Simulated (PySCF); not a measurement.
Consider CO (SMILES [C-]#[O+]).

The calculation's input:

```
{"job": {"kind": "nmr", "xc": "PBE0", "basis": "pcSseg-2"}, "charge": 0, "multiplicity": 1}
C      0.570227    -0.028359     0.001394
O     -0.552737    -0.000461    -0.013524
```

Launched as:

```sh
OMP_NUM_THREADS=1 python probes_run.py task.json out
```

Geometry: PBE0-D3(BJ)/def2-TZVP.

These are results of PBE0/pcSseg-2, SCF density, gas phase, non-relativistic (PySCF), not measurements.

> What can the converged electron density and electron localisation function tell about the bonding?

C–O (1.12 Å): ρ is about 4.3 e/Å³ halfway; the ELF peaks at about 0.85 between the atoms; a short, multiple covalent bond.

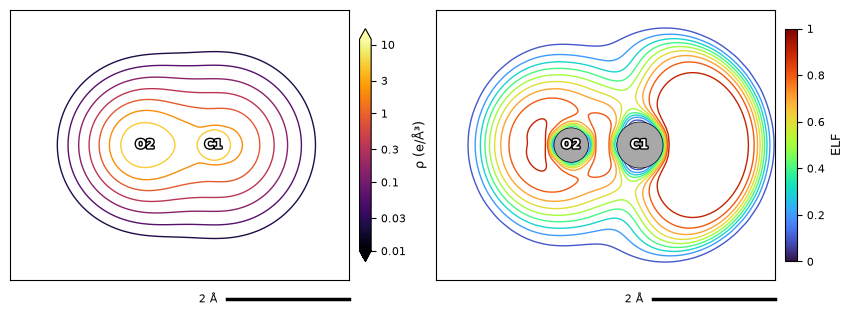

Computed electron density and electron localisation function on a plane that holds the molecular axis, in this order. Grey discs cover the atomic cores in the ELF map. 

The PBE0/pcSseg-2 NMR shielding run behind this (2 atoms in its input) took 3.5 s of wall time on one thread of Arm Neoverse N1, with a peak memory of 0.31 GiB. The host was shared with other jobs.
